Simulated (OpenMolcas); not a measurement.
# As2 (SMILES [As]#[As]): HF/ANO-R2 (sfX2C)

What is the energy change on altering one bond length of As2 at HF/ANO-R2 (sfX2C)? 

The results are computed with OpenMolcas 26.06.

10 further runs of the same task are left out: 10 set aside as unsound or not needed.

## Step 1: Starting point

As2: 2 atoms, total charge 0, spin state singlet. SMILES: `[As]#[As]`. The coordinates come from a PBE0-D4/def2-TZVP relaxation.

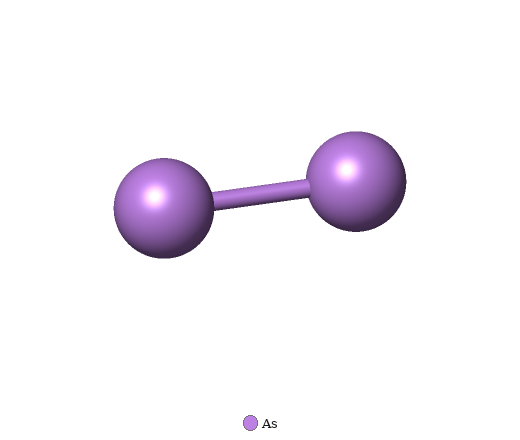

Viewed from a chosen angle; arsenic purple.

## Step 2: Energy and gradient at HF/ANO-R2 (sfX2C)

job.input reads:

```
* As2 Hartree-Fock

&GATEWAY
  COORD
  2
  angstrom
  As       0.000000       0.000000       0.002480
  As       0.000000       0.000000       2.091490
  BASIS=ANO-R2
  GROUP=NoSym

&SEWARD

&SCF
  THRESHOLDS=1e-06 0.001 0.001 0.01
  PRORBITALS=1 1

&ALASKA
```

Launch:

```
export MOLCAS_MEM=1860
pymolcas job.input > job.log
```

Output:

```text
--- Start Module: gateway ---
[...]
--- Stop Module: gateway /rc=_RC_ALL_IS_WELL_ ---
[...]
      Basis functions          142
[...]
--- Start Module: scf ---
[...]
       Convergence after   7 Iterations
[...]
::    Total SCF energy                              -4518.1836659740
[...]
      Total spin, S                                     0.0000000000
[...]
      Total electronic charge=   66.000000
      Total            charge=   -0.000000
[...]
      Dipole Moment (debye):
      Origin of the operator (angstrom)=    0.0000    0.0000    1.0470
                   X=  7.4705E-13               Y= -3.9982E-13               Z=  1.1203E-12           Total=  1.4046E-12
      Quadrupole Moment (debye*angstrom):
[...]
--- Stop Module: scf /rc=_RC_ALL_IS_WELL_ ---
[...]
--- Start Module: alaska ---
[...]
 *              Molecular gradients               *
 **************************************************
  Irreducible representation: a
 ------------------------------------------------------------------------------------------
                              X                       Y                       Z
 ------------------------------------------------------------------------------------------
  AS1               1.85494014025813E-14   -1.18638116024160E-14   -2.18558202491295E-02
  AS2              -1.85494014025823E-14    1.18638116024152E-14    2.18558202491579E-02
 ------------------------------------------------------------------------------------------
--- Stop Module: alaska /rc=_RC_ALL_IS_WELL_ ---
[...]
```

It took 1.7 min on 1 thread of Arm Neoverse V2, shared host; peak memory 1.2 GiB.

## Step 3: The distorted shape, same level

job.input reads:

```
&GATEWAY
Coord
2
angstrom
As       0.000000       0.000000      -1.042010
As       0.000000       0.000000       2.091490
Basis=ANO-R2
Group=NoSym
&SEWARD
&SCF
Thresholds=1e-06 0.001 0.001 0.01
PrOrbitals=1 1
&ALASKA
```

Launch:

```
export MOLCAS_MEM=1860
pymolcas job.input > job.log
```

Output:

```text
--- Start Module: gateway ---
[...]
--- Stop Module: gateway /rc=_RC_ALL_IS_WELL_ ---
[...]
      Basis functions          142
[...]
--- Start Module: scf ---
[...]
       Convergence after   7 Iterations
[...]
::    Total SCF energy                              -4517.9505422157
[...]
      Total spin, S                                     0.0000000000
[...]
      Total electronic charge=   66.000000
      Total            charge=   -0.000000
[...]
      Dipole Moment (debye):
      Origin of the operator (angstrom)=    0.0000    0.0000    0.5247
                   X= -6.4535E-14               Y=  2.6214E-13               Z= -2.5093E-08           Total=  2.5093E-08
      Quadrupole Moment (debye*angstrom):
[...]
--- Stop Module: scf /rc=_RC_ALL_IS_WELL_ ---
[...]
--- Start Module: alaska ---
[...]
 *              Molecular gradients               *
 **************************************************
  Irreducible representation: a
 ------------------------------------------------------------------------------------------
                              X                       Y                       Z
 ------------------------------------------------------------------------------------------
  AS1              -1.58243762971245E-14    2.51262930854022E-15   -1.16931357442930E-01
  AS2               1.58243762971254E-14   -2.51262930853991E-15    1.16931357442887E-01
 ------------------------------------------------------------------------------------------
--- Stop Module: alaska /rc=_RC_ALL_IS_WELL_ ---
[...]
```

Run time: 67 s. Hardware: 1 thread of Arm Neoverse V2, shared host; peak memory 1.2 GiB.

## Step 4: Summary of results

Level: HF/ANO-R2 (sfX2C).

```
                                                           quantity           value
                                          first shape: total energy  -4518.18367 Eh
                                         first shape: dipole moment          0.00 D
                                           first shape: HOMO energy        -9.22 eV
                                           first shape: LUMO energy         0.36 eV
                                         first shape: HOMO–LUMO gap         9.59 eV
                              first shape: largest force on an atom      1.124 eV/Å
                                      distorted shape: total energy  -4517.95054 Eh
                                     distorted shape: dipole moment          0.00 D
                                       distorted shape: HOMO energy        -7.26 eV
                                       distorted shape: LUMO energy        -1.99 eV
                                     distorted shape: HOMO–LUMO gap         5.28 eV
                          distorted shape: largest force on an atom      6.013 eV/Å
energy change with the As1–As2 bond stretched from 2.089 to 3.133 Å        6.344 eV
```

**Reading.** With the As1–As2 bond stretched from 2.089 to 3.133 Å the energy rises by 6.34 eV (146 kcal/mol). The first shape isn't relaxed at this level, so the change isn't measured from a minimum. A restricted reference can't describe the breaking bond well at this length. The largest force (first shape) is 1.12 eV/Å: the shape isn't a stationary point for this species at this level.
